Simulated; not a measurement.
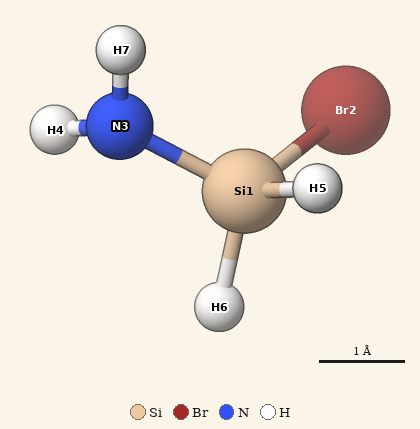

The starting structure (ball-and-stick view, seen at a tilt; atoms are numbered from 1 in the order of the input). Bond lengths as drawn: Br–Si 2.26 Å, H–N 1.02 Å, H–Si 1.49 Å and N–Si 1.72 Å.

Run report: SiNH4Br, nudged elastic band

System: SiNH4Br.
Method: RKS r2SCAN/def2-SVP.

It belongs to a series of runs on one base structure; here: band between the two ends. Figures and captions count atoms from 1; the log counts them from 0 in places.

## Input
```yaml
crystal:
  periodic: [false, false, false]
  atoms:
    - { symbol: Si, position_ang: [0.146561, -0.082025, 0.610142] }
    - { symbol: Br, position_ang: [2.068343, -1.242042, 0.348941] }
    - { symbol: "N", position_ang: [-0.645398, 0.379298, -0.841268] }
    - { symbol: H, position_ang: [-1.091986, -0.330475, -1.415799] }
    - { symbol: H, position_ang: [0.517695, 1.149912, 1.351811] }
    - { symbol: H, position_ang: [-0.761357, -0.974421, 1.374881] }
    - { symbol: H, position_ang: [-0.233959, 1.099752, -1.428608] }
basis:
  gaussian: { orbitals: def2-SVP }
hamiltonian:
  xc: r2scan
neb:
  order_check: false
  images: 7
  f_tol: 0.03
  max_iterations: 60
  final_atoms:
    - { symbol: Si, position_ang: [-0.33741689, 0.53789585, 0.94477658] }
    - { symbol: Br, position_ang: [1.11049013, -2.29438613, -1.32429001] }
    - { symbol: "N", position_ang: [-0.08525681, 0.38659592, -0.64569603] }
    - { symbol: H, position_ang: [0.47785507, -0.85692215, -1.07123333] }
    - { symbol: H, position_ang: [-0.88883313, 1.73539611, 1.63553193] }
    - { symbol: H, position_ang: [0.00155064, -0.61690376, 1.80031434] }
    - { symbol: H, position_ang: [-0.27849002, 1.10832316, -1.33930347] }
  initial_path:
    images:
      - { positions_ang: [[0.146561, -0.082025, 0.610142], [2.068343, -1.242042, 0.348941], [-0.645398, 0.379298, -0.841268], [-1.091986, -0.330475, -1.415799], [0.517695, 1.149912, 1.351811], [-0.761357, -0.974421, 1.374881], [-0.233959, 1.099752, -1.428608]] }
      - { positions_ang: [[0.06692148, -0.01677146, 0.6476402], [1.97377756, -1.30098617, 0.19282809], [-0.62773161, 0.36087365, -0.84446282], [-0.71999692, -0.35750854, -1.4076083], [0.55364289, 1.13884604, 1.39300653], [-0.81028166, -0.90334073, 1.43674983], [-0.43643274, 1.07888621, -1.41805354]] }
      - { positions_ang: [[-0.01271804, 0.04848208, 0.6851384], [1.87921212, -1.35993034, 0.03671518], [-0.61006522, 0.34244929, -0.84765763], [-0.34800783, -0.38454208, -1.39941759], [0.58959079, 1.12778009, 1.43420207], [-0.85920633, -0.83226046, 1.49861866], [-0.63890649, 1.05802042, -1.40749908]] }
      - { positions_ang: [[-0.09235756, 0.11373562, 0.72263661], [1.78464668, -1.4188745, -0.11939774], [-0.59239883, 0.32402494, -0.85085245], [0.02398125, -0.41157562, -1.39122689], [0.62553868, 1.11671413, 1.4753976], [-0.90813099, -0.76118019, 1.56048748], [-0.84138023, 1.03715462, -1.39694462]] }
      - { positions_ang: [[-0.17199708, 0.17898916, 0.76013481], [1.69008124, -1.47781867, -0.27551065], [-0.57473244, 0.30560058, -0.85404726], [0.39597033, -0.43860916, -1.38303618], [0.66148658, 1.10564817, 1.51659313], [-0.95705566, -0.69009992, 1.62235631], [-1.04385398, 1.01628883, -1.38639016]] }
      - { positions_ang: [[-0.21335203, 0.26871583, 0.80629525], [1.54518347, -1.68196054, -0.53770549], [-0.45236353, 0.32584942, -0.80195945], [0.41644152, -0.5431874, -1.30508547], [0.27390665, 1.26308516, 1.54632783], [-0.71740408, -0.67180088, 1.66684582], [-0.85251299, 1.03929741, -1.37461849]] }
      - { positions_ang: [[-0.25470698, 0.35844251, 0.85245569], [1.40028569, -1.8861024, -0.79990033], [-0.32999463, 0.34609825, -0.74987165], [0.4369127, -0.64776565, -1.22713476], [-0.11367327, 1.42052214, 1.57606253], [-0.47775251, -0.65350184, 1.71133532], [-0.661172, 1.062306, -1.36284682]] }
      - { positions_ang: [[-0.29606194, 0.44816918, 0.89861614], [1.25538791, -2.09024426, -1.06209517], [-0.20762572, 0.36634709, -0.69778384], [0.45738389, -0.7523439, -1.14918405], [-0.5012532, 1.57795912, 1.60579723], [-0.23810093, -0.6352028, 1.75582483], [-0.46983101, 1.08531458, -1.35107515]] }
      - { positions_ang: [[-0.33741689, 0.53789585, 0.94477658], [1.11049013, -2.29438613, -1.32429001], [-0.08525681, 0.38659592, -0.64569603], [0.47785507, -0.85692215, -1.07123333], [-0.88883313, 1.73539611, 1.63553193], [0.00155064, -0.61690376, 1.80031434], [-0.27849002, 1.10832316, -1.33930347]] }
```

Run on 2 threads of Arm Neoverse V1, 24 GiB of memory available, shared host.

Launched with:
```bash
dft run input.yaml --threads 2 --pin off --max-ram 3072MiB --backend cpu --events-out ev --progress --plain --runs-dir out
```

## What the program printed
```
Engine: dft, aarch64-unknown-linux-gnu
Functional definition: r2SCAN
  parameter k0 = 0.174
  parameter k1 = 0.065
  parameter a1 = 4.9479
  exchange = r2scan_x(k0 = k0, k1 = k1, a1 = a1)
  correlation = r2scan_c
945 factors; their error is unknown
mean field evaluation 1: about -79461.5155 eV, gradient 5.3e1 eV
mean field evaluation 2: about -79442.6004 eV, gradient 9.7e1 eV
mean field evaluation 4: about -79467.2270 eV, gradient 4.4e0 eV
mean field evaluation 8: about -79467.1617 eV, gradient 1.7e-1 eV
mean field evaluation 16: about -79467.1618 eV, gradient 1.2e-5 eV
mean field -79467.16177337 eV, -2920.3643303946 hartree, gradient 1.2e-5 eV, S^2 0.000000; 0 other end points of the search recorded, 0 dependent functions left out
the calculation of the forces begins
reference -79467.16178170 eV, -2920.3643307006 hartree; 30, 30 occupied and 54, 54 virtual orbitals, 945 factors
945 factors; their error is unknown
mean field evaluation 32: about -79464.2544 eV, gradient 1.0e-4 eV
mean field -79464.25441975 eV, -2920.2574871196 hartree, gradient 2.3e-6 eV, S^2 0.000000; 0 other end points of the search recorded, 0 dependent functions left out
[... from here on the field's lines of each further geometry are left out, up to the last ...]
NEB iter   1: max|band force component| = 5.953e0 eV/Å  barrier→ = 3.9472 eV  barrier← = 1.0399 eV  Δτ_max = 0.1990 Å  (241 SCF iters)
NEB iter   2: max|band force component| = 2.792e0 eV/Å  barrier→ = 3.1422 eV  barrier← = 0.2348 eV  Δτ_max = 0.2000 Å  (225 SCF iters)
NEB iter   3: max|band force component| = 3.665e0 eV/Å  barrier→ = 2.9537 eV  barrier← = 0.0464 eV  Δτ_max = 0.0995 Å  (206 SCF iters)
NEB iter   4: max|band force component| = 1.321e0 eV/Å  barrier→ = 2.9286 eV  barrier← = 0.0213 eV  Δτ_max = 0.1976 Å  (199 SCF iters)
NEB iter   5: max|band force component| = 1.582e0 eV/Å  barrier→ = 2.9240 eV  barrier← = 0.0166 eV  Δτ_max = 0.0996 Å  (204 SCF iters)
NEB iter   6: max|band force component| = 4.259e-1 eV/Å  barrier→ = 2.9216 eV  barrier← = 0.0143 eV  CI = image 7  Δτ_max = 0.0827 Å  (199 SCF iters)
NEB iter   7: max|band force component| = 2.370e-1 eV/Å  barrier→ = 2.9213 eV  barrier← = 0.0139 eV  CI = image 7  Δτ_max = 0.0844 Å  (202 SCF iters)
NEB iter   8: max|band force component| = 7.229e-1 eV/Å  barrier→ = 2.9193 eV  barrier← = 0.0119 eV  CI = image 7  Δτ_max = 0.0428 Å  (204 SCF iters)
NEB iter   9: max|band force component| = 9.030e-2 eV/Å  barrier→ = 2.9180 eV  barrier← = 0.0107 eV  CI = image 7  Δτ_max = 0.0241 Å  (203 SCF iters)
NEB iter  10: max|band force component| = 1.259e-1 eV/Å  barrier→ = 2.9171 eV  barrier← = 0.0098 eV  CI = image 7  Δτ_max = 0.0121 Å  (206 SCF iters)
NEB iter  11: max|band force component| = 6.366e-2 eV/Å  barrier→ = 2.9167 eV  barrier← = 0.0093 eV  CI = image 7  Δτ_max = 0.0121 Å  (197 SCF iters)
NEB iter  12: max|band force component| = 4.786e-2 eV/Å  barrier→ = 2.9163 eV  barrier← = 0.0089 eV  CI = image 7  Δτ_max = 0.0121 Å  (198 SCF iters)
NEB iter  13: max|band force component| = 2.706e-2 eV/Å  barrier→ = 2.9158 eV  barrier← = 0.0085 eV  CI = image 7  Δτ_max = 0.0121 Å  (190 SCF iters)
NEB iter  14: max|band force component| = 3.092e-2 eV/Å  barrier→ = 2.9154 eV  barrier← = 0.0081 eV  CI = image 7  Δτ_max = 0.0241 Å  (29 SCF iters)
NEB iter  15: max|band force component| = 4.127e-2 eV/Å  barrier→ = 2.9147 eV  barrier← = 0.0073 eV  CI = image 7  Δτ_max = 0.0121 Å  (198 SCF iters)
NEB iter  16: max|band force component| = 2.339e-2 eV/Å  barrier→ = 2.9144 eV  barrier← = 0.0070 eV  CI = image 7  Δτ_max = 0.0121 Å  (190 SCF iters)
the calculation of the forces begins
reference -79464.33520935 eV, -2920.2604560826 hartree; 30, 30 occupied and 54, 54 virtual orbitals, 945 factors
945 factors; their error is unknown
mean field evaluation 992: about -79464.2477 eV, gradient 3.3e-5 eV
mean field -79464.24766684 eV, -2920.2572389548 hartree, gradient 1.2e-5 eV, S^2 0.000000; 1 other end points of the search recorded, 0 dependent functions left out
the calculation of the forces begins
reference -79464.24767531 eV, -2920.2572392662 hartree; 30, 30 occupied and 54, 54 virtual orbitals, 945 factors
NEB iter  17: max|band force component| = 2.724e-2 eV/Å  barrier→ = 2.9141 eV  barrier← = 0.0068 eV  CI = image 7  Δτ_max = 0.0000 Å  (229 SCF iters)
```

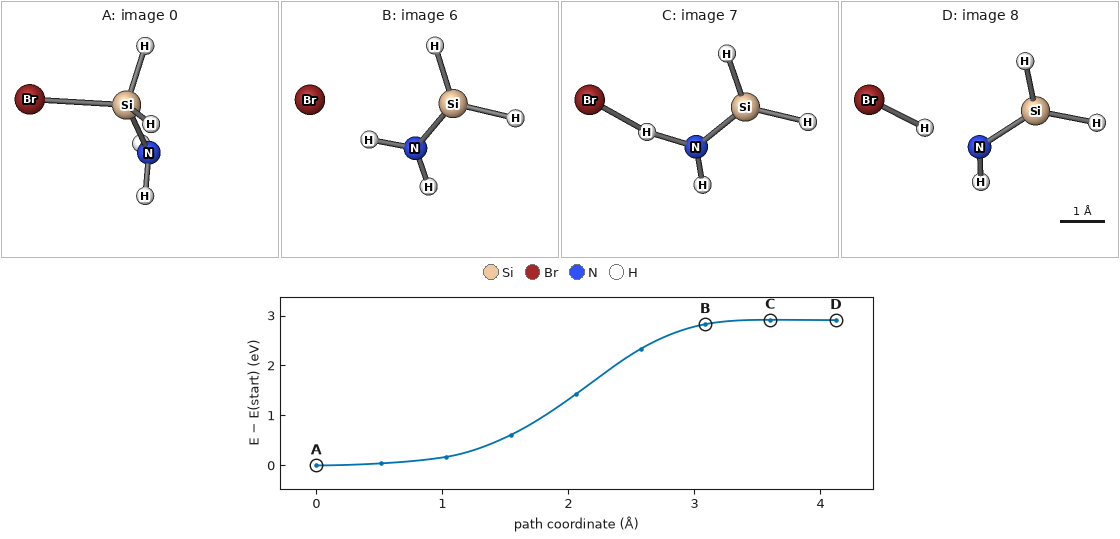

Images of the last band (counted from 0; ball-and-stick, seen at a tilt) above the energy along the path; the line is a cubic interpolation that uses the forces. The highest image is number 7, 2.914 eV above the start and 0.007 eV above the end (the climbing image); the end lies 2.907 eV above the start. The path is 4.12 Å long. The band converged in 17 iterations.

```
Total energy: -79464.24767531 eV, -2920.2572392662 hartree
Atom 0 at    -0.309866     0.453564     0.904414 Å, force     0.004691    -0.009023    -0.000563 eV/Å
Atom 1 at     1.239286    -2.185334    -1.057221 Å, force    -0.002542    -0.005449     0.003554 eV/Å
Atom 2 at    -0.207198     0.363926    -0.715808 Å, force     0.001832     0.014158    -0.004992 eV/Å
Atom 3 at     0.341536    -0.690810    -1.067096 Å, force    -0.002201     0.003230     0.005156 eV/Å
Atom 4 at    -0.654852     1.702726     1.628312 Å, force    -0.005567    -0.001571     0.001410 eV/Å
Atom 5 at    -0.053007    -0.766570     1.687470 Å, force     0.004403     0.002000    -0.002951 eV/Å
Atom 6 at    -0.356000     1.122496    -1.379971 Å, force    -0.000615    -0.003345    -0.001614 eV/Å
Dipole moment:    -0.757567     1.415152     0.801718 e Å
this run last wrote the band of iteration 17 to [file]; this run last wrote the band within `neb.f_tol` of iteration 16 to [file]
```

## The last band as extended XYZ (Å, eV, eV/Å)
```
7
Properties=species:S:1:pos:R:3:forces:R:3 image=0 energy=-79467.16177
Si    0.1466   -0.0820    0.6101    0.0023  -0.0028   0.0002
Br    2.0683   -1.2420    0.3489   -0.0006   0.0003   0.0009
N    -0.6454    0.3793   -0.8413   -0.0012   0.0027  -0.0076
H    -1.0920   -0.3305   -1.4158    0.0008   0.0013   0.0043
H     0.5177    1.1499    1.3518   -0.0006   0.0008  -0.0006
H    -0.7614   -0.9744    1.3749    0.0000  -0.0005  -0.0003
H    -0.2340    1.0998   -1.4286   -0.0007  -0.0019   0.0030
7
Properties=species:S:1:pos:R:3:forces:R:3 image=1 energy=-79467.12053
Si    0.1248   -0.0855    0.6196    0.0060  -0.0086  -0.0073
Br    1.9669   -1.3502    0.3108    0.0521   0.0379   0.0434
N    -0.6524    0.3229   -0.8569   -0.0077   0.0128   0.0064
H    -0.7709   -0.3861   -1.5754   -0.1052  -0.0029   0.0135
H     0.5107    1.1898    1.2805    0.0150  -0.0158  -0.0002
H    -0.7376   -0.9119    1.5032   -0.0195  -0.0197  -0.0395
H    -0.4417    1.2209   -1.2817    0.0593  -0.0035  -0.0163
7
Properties=species:S:1:pos:R:3:forces:R:3 image=2 energy=-79466.99148
Si    0.0936   -0.0636    0.6434    0.0001  -0.0436  -0.0227
Br    1.8111   -1.4558    0.1953    0.1736   0.1368   0.1933
N    -0.6120    0.2805   -0.8848   -0.0651  -0.0117  -0.0052
H    -0.3841   -0.3700   -1.6317   -0.1778   0.0076  -0.0728
H     0.4178    1.2391    1.2991    0.2175  -0.0945  -0.0360
H    -0.6993   -0.8636    1.6130   -0.1545  -0.0060  -0.1045
H    -0.6272    1.2335   -1.2341    0.0063   0.0114   0.0478
7
Properties=species:S:1:pos:R:3:forces:R:3 image=3 energy=-79466.55095
Si    0.0776   -0.0175    0.6781    0.0571  -0.2114  -0.0950
Br    1.6201   -1.6001   -0.0043    0.3382   0.4135   0.5354
N    -0.5312    0.3008   -0.8881   -0.1975  -0.0691  -0.0469
H    -0.1672   -0.3692   -1.5595   -0.2981   0.0906  -0.2819
H     0.1687    1.3340    1.3495    0.6256  -0.2584  -0.1172
H    -0.5513   -0.8782    1.7101   -0.4331   0.0008  -0.1415
H    -0.6168    1.2302   -1.2857   -0.0921   0.0340   0.1471
7
Properties=species:S:1:pos:R:3:forces:R:3 image=4 energy=-79465.73744
Si    0.0557    0.0659    0.7231    0.3315  -0.5096  -0.2356
Br    1.4765   -1.7687   -0.2435    0.2353   0.7015   0.9267
N    -0.4546    0.3361   -0.8673   -0.2598  -0.0642  -0.1067
H    -0.0520   -0.4001   -1.4454   -0.3856   0.2176  -0.5123
H    -0.0774    1.4332    1.4054    0.7590  -0.4050  -0.2318
H    -0.3640   -0.8907    1.7643   -0.5104  -0.0672   0.0157
H    -0.5844    1.2242   -1.3364   -0.1699   0.1268   0.1439
7
Properties=species:S:1:pos:R:3:forces:R:3 image=5 energy=-79464.83037
Si   -0.0437    0.2020    0.7926    0.3910  -0.3909  -0.1855
Br    1.4166   -1.9555   -0.5058    0.1691   0.4192   0.7808
N    -0.3796    0.3579   -0.8339   -0.2233   0.0034  -0.1467
H     0.0639   -0.4505   -1.3119   -0.3068   0.2631  -0.4095
H    -0.2947    1.5325    1.4795    0.4897  -0.3004  -0.1954
H    -0.2321   -0.8908    1.7496   -0.3525  -0.1420   0.1057
H    -0.5305    1.2045   -1.3700   -0.1672   0.1476   0.0506
7
Properties=species:S:1:pos:R:3:forces:R:3 image=6 energy=-79464.33520
Si   -0.1875    0.3383    0.8615    0.1011  -0.0846  -0.0447
Br    1.3477   -2.1063   -0.7857    0.0790   0.0605   0.2873
N    -0.2970    0.3654   -0.7810   -0.0858   0.0016  -0.0575
H     0.1825   -0.5370   -1.1729   -0.1116   0.1571  -0.1140
H    -0.4669    1.6277    1.5580    0.1614  -0.0857  -0.0711
H    -0.1279   -0.8595    1.7017   -0.0809  -0.1027  -0.0036
H    -0.4509    1.1714   -1.3814   -0.0631   0.0537   0.0036
7
Properties=species:S:1:pos:R:3:forces:R:3 image=7 energy=-79464.24767
Si   -0.3099    0.4536    0.9044    0.0047  -0.0090  -0.0006
Br    1.2393   -2.1853   -1.0572   -0.0025  -0.0054   0.0036
N    -0.2072    0.3639   -0.7158    0.0018   0.0142  -0.0050
H     0.3415   -0.6908   -1.0671   -0.0022   0.0032   0.0052
H    -0.6549    1.7027    1.6283   -0.0056  -0.0016   0.0014
H    -0.0530   -0.7666    1.6875    0.0044   0.0020  -0.0030
H    -0.3560    1.1225   -1.3800   -0.0006  -0.0033  -0.0016
7
Properties=species:S:1:pos:R:3:forces:R:3 image=8 energy=-79464.25442
Si   -0.3374    0.5379    0.9448   -0.0125  -0.0050   0.0060
Br    1.1105   -2.2944   -1.3243    0.0037  -0.0118  -0.0009
N    -0.0853    0.3866   -0.6457    0.0032   0.0029   0.0073
H     0.4779   -0.8569   -1.0712   -0.0043   0.0105   0.0023
H    -0.8888    1.7354    1.6355    0.0070  -0.0085  -0.0046
H     0.0016   -0.6169    1.8003    0.0032   0.0076  -0.0028
H    -0.2785    1.1083   -1.3393   -0.0003   0.0043  -0.0072
```

## Results in brief

| quantity | value |
| --- | --- |
| outcome | converged |
| highest image above the start | 2.914 eV |
| highest image above the end | 0.007 eV |
| wall time | 4.2 min (CPU time 8.2 min) |
| peak memory | 0.17 GiB |

Whether the highest image is a saddle point, and of what order, was not checked.
